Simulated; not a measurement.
The electronic bands computed for Ge wire along [110], 24 atoms a period, H-terminated.

Computed with an electronic-structure code: DFT r2SCAN, plane waves, PAW; bands of a perfect wire at the PBE geometry; PAW set soft_1. Settings: cutoff 500 eV, 1×1×15 k-mesh, Fermi-Dirac occupations, smearing width 0.05 eV, PAW set soft 1. The program's warnings: k point list ram cut.

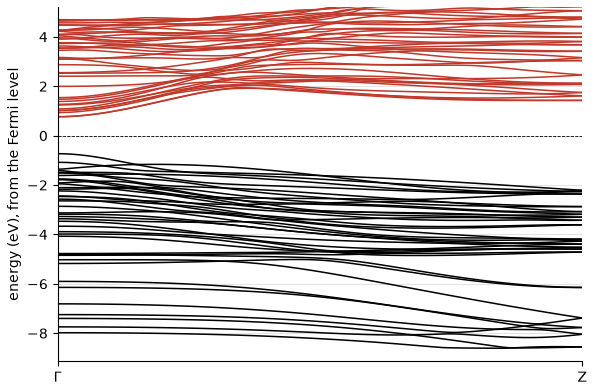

Electronic bands along the path; lines of filled and empty bands in two colours.

Read off the main features.

The 352 valence electrons fill 176 bands exactly, which allows a gap. The path shows a direct gap of 1.49 eV (valence top at Γ, conduction bottom at Γ).

Run time: 29 min on 4 threads of Arm Neoverse V1, shared host (SCF and bands, r2SCAN, Ge3H2, 40 atoms, k-mesh 1×1×15, cutoff 500 eV).

[Hosts, paths, dates, database ids (printed as entryN), source tags and the programs' standing remarks are cut or masked in the printed files.]
